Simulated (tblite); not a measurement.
**Run report: C₂H₈MoO₅, dissociation calculation**

The run: dissociation calculation of C₂H₈MoO₅. Method and program: GFN1-xTB, U-SCC (tblite 0.8.0).

The geometry comes from this level: PBE0-D4/def2-TZVP.

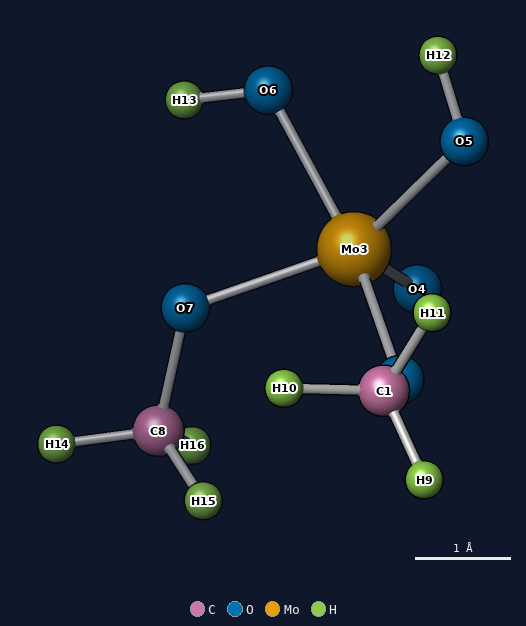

*The structure (ball-and-stick view, seen at a tilt; atoms are numbered from 1 in the order of the input). Sticks mark near contacts.*

### Input (script.py)
```python
import json
import numpy as np
from tblite.interface import Calculator

symbols = ["C", "O", "Mo", "O", "O", "O", "O", "C", "H", "H", "H", "H", "H", "H", "H", "H"]
numbers = np.array([6, 8, 42, 8, 8, 8, 8, 6, 1, 1, 1, 1, 1, 1, 1, 1])
positions = np.array([  # bohr
    [0.297254, -3.568181, -2.331733],
    [-1.344540, -1.902954, -1.092262],
    [-1.065617, 1.565827, -0.628523],
    [-3.825562, 2.381055, 0.645530],
    [-1.169929, 1.987992, -4.184232],
    [1.021397, 4.521926, -1.051444],
    [1.146308, 1.121741, 2.168650],
    [0.394575, -0.308025, 4.286844],
    [-0.500211, -5.469812, -2.269750],
    [2.157500, -3.578763, -1.421641],
    [0.517218, -2.973673, -4.303662],
    [-0.174422, 3.354453, -4.853762],
    [1.929221, 4.938799, 0.467329],
    [1.942449, -0.308403, 5.653683],
    [-0.031747, -2.261057, 3.742036],
    [-1.293895, 0.499266, 5.172747],
])

def run(atoms, charge, uhf):
    calc = Calculator("GFN1-xTB", numbers[atoms], positions[atoms], charge=charge, uhf=uhf)
    calc.set("verbosity", 0)
    calc.add("spin-polarization", 1.0)
    return calc.singlepoint()

wfn = run(list(range(len(numbers))), 0, 0)
a, b = [2, 3, 4, 5, 6, 7, 11, 12, 13, 14, 15], [0, 1, 8, 9, 10]  # atoms on either side of the bond
channels = [[0, 1, 0, 1], [1, 0, -1, 0], [-1, 0, 1, 0]]  # charge and unpaired electrons of a, then of b
print(f"whole molecule: E = {wfn.get('energy'):.8f} Eh")
print("fragment a:", " ".join(symbols[i] for i in a), "  fragment b:", " ".join(symbols[i] for i in b))
de = []
for qa, na, qb, nb in channels:
    ea, eb = run(a, qa, na).get("energy"), run(b, qb, nb).get("energy")
    de.append(float(ea + eb - wfn.get("energy")))
    print(f"a({qa:+d}, {na}) + b({qb:+d}, {nb}): E(a) = {ea:.6f}, E(b) = {eb:.6f} Eh, snapping energy {de[-1] * 627.5095:.3f} kcal/mol")
out = {k: np.asarray(wfn.get(k)).tolist() for k in ("energy", "gradient", "charges", "dipole", "orbital-energies", "orbital-occupations")}
out.update(symbols=symbols, positions=(positions * 0.529177210903).tolist(), snap=de)
json.dump(out, open("results.json", "w"))
```

Launched with:
```bash
python script.py
```

### Log
```
whole molecule: E = -34.28734040 Eh
fragment a: Mo O O O O C H H H H H   fragment b: C O H H H
a(+0, 1) + b(+0, 1): E(a) = -25.741229, E(b) = -8.313740 Eh, snapping energy 145.815 kcal/mol
a(+1, 0) + b(-1, 0): E(a) = -25.297233, E(b) = -8.585097 Eh, snapping energy 254.147 kcal/mol
a(-1, 0) + b(+1, 0): E(a) = -25.948586, E(b) = -7.665222 Eh, snapping energy 422.648 kcal/mol
```

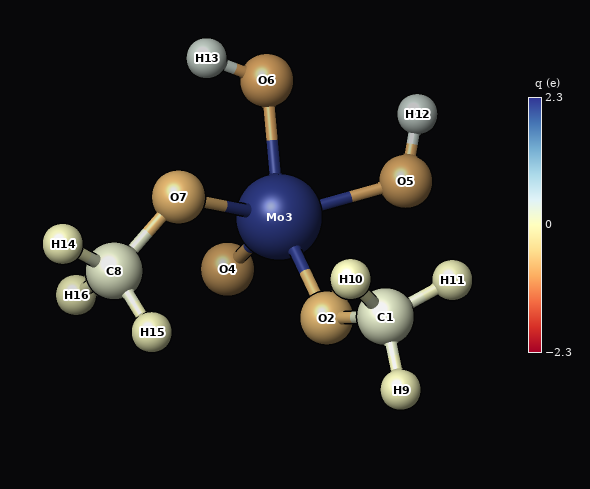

*Mulliken charges, as the colour of each atom (ball-and-stick view, seen at a tilt; atoms are numbered from 1 in the order of the input).*

By element: C +0.19, O −0.76 to −0.62, Mo +2.18 and H +0.02 to +0.37 e.

### Summary

```json
{"quantity": "outcome", "value": "converged"}
{"quantity": "total energy", "value": "−34.287340 hartree"}
{"quantity": "basis functions", "value": "53"}
{"quantity": "largest force", "value": "1.621 eV/Å"}
{"quantity": "HOMO", "value": "−12.40 eV"}
{"quantity": "LUMO", "value": "−7.95 eV"}
{"quantity": "dipole moment", "value": "5.89 D"}
{"quantity": "hardware", "value": "1 thread of Intel Xeon @ 2.50GHz (Skylake/Cascade Lake), 189 GiB of memory available, shared host"}
{"quantity": "wall time", "value": "1.2 s"}
{"quantity": "peak memory", "value": "0.068 GiB"}
```
